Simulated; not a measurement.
# NiO, 4 atoms: a single-point run on a GPU

The task is the ground state of NiO in a cell of 4 atoms at the typed geometry. How long does it take, and what comes out?

Computed with a development build (DFT, PBE, all-electron, task scf, unless a step's input says otherwise).

## (1) Starting point

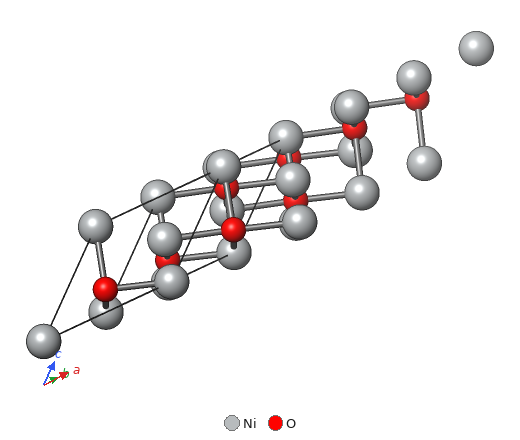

Start, viewed slightly off an axis; nickel light grey, oxygen red. 2×2×1 cells are drawn. Atoms on the faces are drawn again on the opposite ones.

Coordinates:

```cif
data_structure
_symmetry_space_group_name_H-M 'P 1'
_symmetry_Int_Tables_number 1
_cell_length_a 5.1072
_cell_length_b 5.1072
_cell_length_c 5.1072
_cell_angle_alpha 33.557
_cell_angle_beta 33.557
_cell_angle_gamma 33.557
_cell_volume 36.26
loop_
_atom_site_label
_atom_site_type_symbol
_atom_site_fract_x
_atom_site_fract_y
_atom_site_fract_z
_atom_site_occupancy
Ni1 Ni 0.00000 0.00000 0.00000 1
Ni2 Ni 0.50000 0.50000 0.50000 1
O1 O 0.25500 0.25500 0.25500 1
O2 O 0.75500 0.75500 0.75500 1
```

## (2) The calculation

input.yaml reads:

```yaml
crystal:
  lattice:
    - [4.17, 2.085, 2.085]
    - [2.085, 4.17, 2.085]
    - [2.085, 2.085, 4.17]
  atoms:
    - { symbol: Ni, position: [0, 0, 0], spin: 2 }
    - { symbol: Ni, position: [0.5, 0.5, 0.5], spin: -2 }
    - { symbol: O, position: [0.255, 0.255, 0.255] }
    - { symbol: O, position: [0.755, 0.755, 0.755] }
kpoints:
  mp_grid: { grid: [2, 2, 2] }
hamiltonian:
  xc: pbe
  pseudopotentials: { kind: all_electron, lapw: {} }
magnetization:
  spin_polarized: true
scf:
  lower_state_search: light
  occupations: { method: fermi_dirac, width: 0.1 }
output:
  forces: true
  stress: true
```

Launch:

```
> dft run input.yaml --threads 16 --devices 0, --events-out ev
```

Output is read from the event file ev (JSON lines; wall_s counts from the launch). This is an excerpt: events on set-up of hardware, phases and memory, routine notices, empty fields, the tables of k points, levels and occupations and some bookkeeping fields are left out, and numbers are rounded. The stream was stored slimmed: long arrays are kept only as their count, sum of squares and largest size, and of events that repeat many times not all were kept.

ev, shortened:

```text
{"event":"step_started","wall_s":0.001,"data":{"kind":"scf"}}
{"event":"scf_started","wall_s":0.256,"data":{"index":0,"role":"production"}}
[...]
{"event":"device_alloc_peak","wall_s":3.236,"data":{"alloc_peak_gib":[2.364695]}}
{"event":"step_finished","wall_s":3.236,"data":{"kind":"scf"}}
```

Run time: 4.1 s. Hardware: 1 × NVIDIA GB300 with 16 threads of Arm Neoverse V2 (Grace), shared host; peak host memory 1.9 GiB. Peak allocation on the GPU: 2.4 GiB.

## (3) What the events give

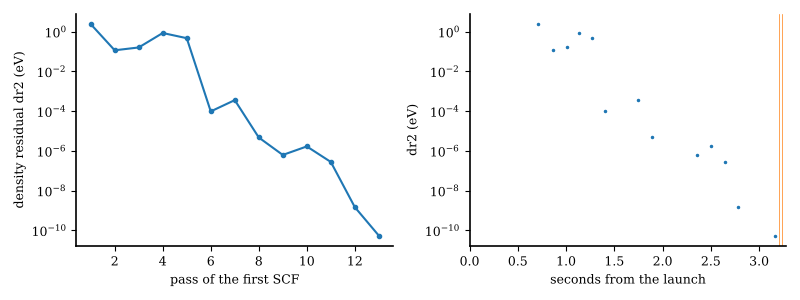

Density residual in the first SCF (left) and of all passes against time (right; orange lines mark finished steps).

Time by stage:

```
       stage  seconds  share (%)
    start-up     0.26          8
   first SCF      2.9         90
all after it    0.074          2
```

## (4) Results

| quantity | value |
| --- | --- |
| time per pass of the first SCF | 0.22 s |
| free energy | -86859.7269 eV (-21714.9317 eV/atom) |
| electrons solved for | 52 |
| SCF passes in all | 13 |
| total and absolute magnetisation | 0.00, 2.91 μB |
| site moments | Ni -1.32 to +1.32, O -0.03 to +0.03 μB |
| largest force | 0.509 eV/Å |
| pressure | 3.13 GPa |
| wall time | 4.1 s (1 × NVIDIA GB300 with 16 threads of Arm Neoverse V2 (Grace), shared host) |

**Reading.** The largest share of the engine's clock (90 %) was the first SCF. The moments cancel; this is the state that this run reached, and no search of other orders stands behind it. The geometry is not relaxed: force components reach 0.29 eV/Å. The k sampling stands for a supercell only 5 Å thick at its thinnest, so the values belong to these settings.
